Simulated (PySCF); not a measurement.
NMR shielding calculation of C$_{6}$H$_{8}$ClFO

System: C$_{6}$H$_{8}$ClFO.
Method: GIAO PBE0/pcSseg-1 NMR shielding, non-relativistic, gas phase (PySCF 2.14.0).

The geometry comes from this level: GFN2-xTB. Figures and captions count atoms from 1; the log counts them from 0 in places.

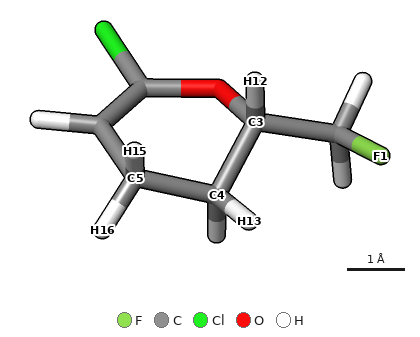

The input geometry (stick view, seen at a tilt; atoms are numbered from 1 in the order of the input). Bond lengths as drawn: C–C 1.33 to 1.53 Å, C–Cl 1.72 Å, C–F 1.37 Å, C–H 1.08 to 1.10 Å and C–O 1.36 to 1.42 Å.

Input
```
{"job": {"kind": "nmr", "xc": "PBE0", "basis": "pcSseg-1"}, "charge": 0, "multiplicity": 1}
F     -2.933454    -0.927335    -0.001962
C     -2.252732     0.249664     0.159974
C     -0.806124     0.079125    -0.303349
C     -0.013922    -0.874994     0.589579
C      1.409218    -0.996388     0.051035
C      1.933307     0.369356    -0.288125
C      1.113925     1.405685    -0.400420
Cl     1.668890     3.003843    -0.723392
O     -0.237900     1.383044    -0.294023
H     -2.759966     1.010894    -0.439289
H     -2.297998     0.511782     1.221093
H     -0.804903    -0.302741    -1.335851
H     -0.513590    -1.842922     0.614318
H      0.009188    -0.464371     1.601268
H      1.429023    -1.632257    -0.839439
H      2.057271    -1.460247     0.796682
H      2.992769     0.499892    -0.418006
```

The first line tells a small driver script what to run in PySCF; the rest is the geometry in Å.

Run as:
```bash
OMP_NUM_THREADS=1 python <driver script> task.json out
```

What the program printed
```
coarse grid: 15272 points
cycle   1  E = -867.8685063795  dE =  1.411e+00  |g| = 6.847e-01  |ddm| = 3.788e+00
cycle   2  E = -867.7997889583  dE =  6.872e-02  |g| = 9.382e-01  |ddm| = 1.063e+00
cycle   3  E = -867.9544972181  dE = -1.547e-01  |g| = 8.011e-02  |ddm| = 6.485e-01
cycle   4  E = -867.9555776465  dE = -1.080e-03  |g| = 4.497e-02  |ddm| = 1.160e-01
cycle   5  E = -867.9560101328  dE = -4.325e-04  |g| = 1.456e-02  |ddm| = 5.020e-02
cycle   6  E = -867.9560503857  dE = -4.025e-05  |g| = 4.427e-03  |ddm| = 1.412e-02
cycle   7  E = -867.9560543596  dE = -3.974e-06  |g| = 1.092e-03  |ddm| = 4.357e-03
final grid: 144784 points
cycle   8  E = -868.0279030879  dE = -4.670e-05  |g| = 1.276e-02  |ddm| = 3.351e-02
cycle   9  E = -868.0278646349  dE =  3.845e-05  |g| = 1.922e-02  |ddm| = 2.216e-02
cycle  10  E = -868.0279344116  dE = -6.978e-05  |g| = 2.096e-03  |ddm| = 1.435e-02
cycle  11  E = -868.0279353350  dE = -9.234e-07  |g| = 6.034e-04  |ddm| = 2.405e-03
cycle  12  E = -868.0279354084  dE = -7.342e-08  |g| = 1.586e-04  |ddm| = 6.335e-04
cycle  13  E = -868.0279354134  dE = -5.033e-09  |g| = 3.954e-05  |ddm| = 1.437e-04
cycle  14  E = -868.0279354137  dE = -3.274e-10  |g| = 1.302e-05  |ddm| = 4.229e-05
```

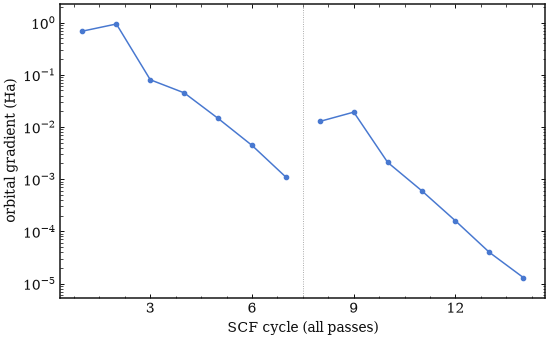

Convergence of the self-consistent field: orbital gradient against the SCF cycle. The dotted line marks the change from a coarse to the final integration grid. The first 7 cycles use a coarse grid, the final grid takes over at cycle 8, and the field converges after 14 cycles in all.

```
converged SCF energy = -868.0279354137

GIAO shielding tensors (ppm)
atom      isotropic    diamagn.    paramagn.     s11        s22        s33       span
  0 F      437.922     470.815     -32.892    400.047    440.231    473.489     73.442
  1 C       99.355     240.859    -141.504     68.172     80.843    149.049     80.876
  2 C      108.095     246.433    -138.337     88.410     93.140    142.736     54.326
  3 C      158.950     249.911     -90.961    143.445    161.329    172.077     28.631
  4 C      161.002     246.284     -85.282    154.026    161.875    167.105     13.079
  5 C       83.750     255.343    -171.593      1.332     99.513    150.404    149.071
  6 C       31.532     245.364    -213.832    -61.442     69.280     86.758    148.200
  7 Cl     683.176    1145.158    -461.982    483.128    538.056   1028.343    545.215
  8 O      198.715     399.131    -200.416    128.430    208.008    259.708    131.278
  9 H       26.733      27.739      -1.006     22.381     28.168     29.651      7.271
 10 H       27.226      28.493      -1.267     23.481     28.334     29.865      6.384
 11 H       27.663      31.362      -3.698     24.487     26.752     31.751      7.264
 12 H       29.626      30.863      -1.237     24.583     29.120     35.175     10.592
 13 H       30.396      31.672      -1.276     26.504     28.730     35.953      9.450
 14 H       29.329      29.412      -0.083     25.146     26.806     36.036     10.890
 15 H       29.489      28.970       0.519     24.581     27.272     36.614     12.033
 16 H       26.662      30.438      -3.777     22.787     27.799     29.400      6.613
```

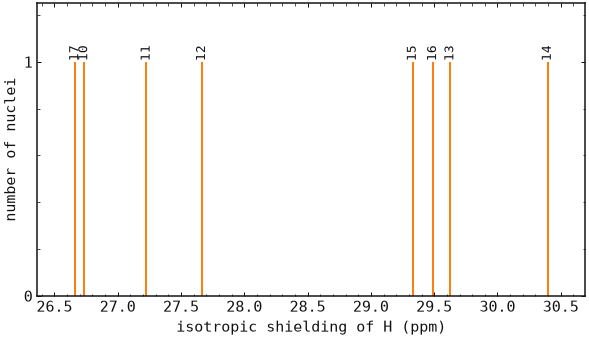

Isotropic shieldings of the hydrogen nuclei in this fixed geometry, labelled by atom number; shielding grows to the right, so chemical shift grows to the left. The least shielded is H17 (26.7 ppm), the most shielded H14 (30.4 ppm).

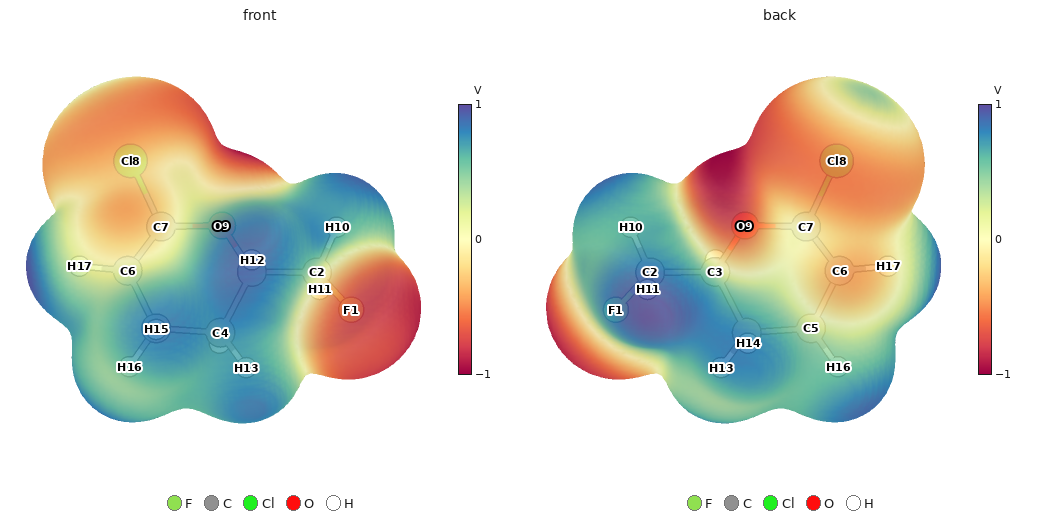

The molecular electrostatic potential painted on the density surface at 0.002 e/bohr³, seen at a tilt and from behind; the colour scale runs from red (negative) to blue (positive). Its dipole moment is 1.63 D.

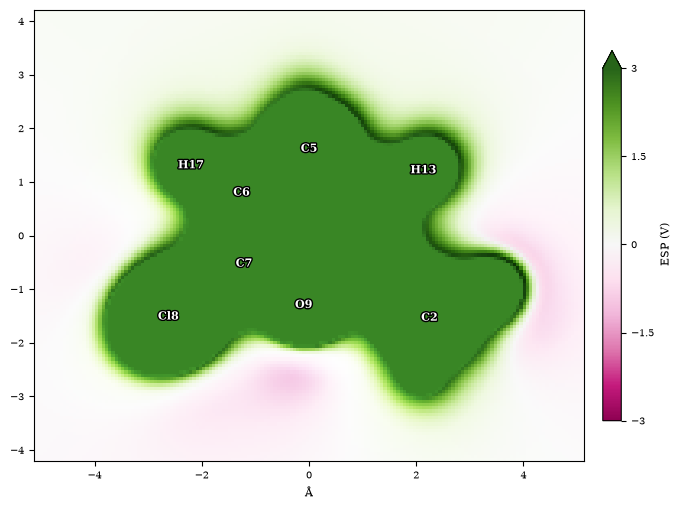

Molecular electrostatic potential on the plane of atoms C5, C6 and H17. The section cuts through C, Cl, O and H sites.

Key numbers

```json
{"quantity": "outcome", "value": "converged"}
{"quantity": "total energy", "value": "−868.027935 hartree"}
{"quantity": "HOMO", "value": "−6.76 eV"}
{"quantity": "LUMO", "value": "0.45 eV"}
{"quantity": "dipole moment", "value": "1.63 D"}
{"quantity": "isotropic shielding, F", "value": "437.9 ppm"}
{"quantity": "isotropic shielding, C", "value": "31.5 to 161.0 ppm"}
{"quantity": "isotropic shielding, Cl", "value": "683.2 ppm"}
{"quantity": "isotropic shielding, O", "value": "198.7 ppm"}
{"quantity": "isotropic shielding, H", "value": "26.7 to 30.4 ppm"}
{"quantity": "hardware", "value": "1 CPU thread, shared host"}
{"quantity": "wall time", "value": "58 s"}
{"quantity": "peak memory", "value": "0.91 GiB"}
```

Hardware used: one thread of Intel Xeon Platinum 8259CL. The machine was shared with other jobs.
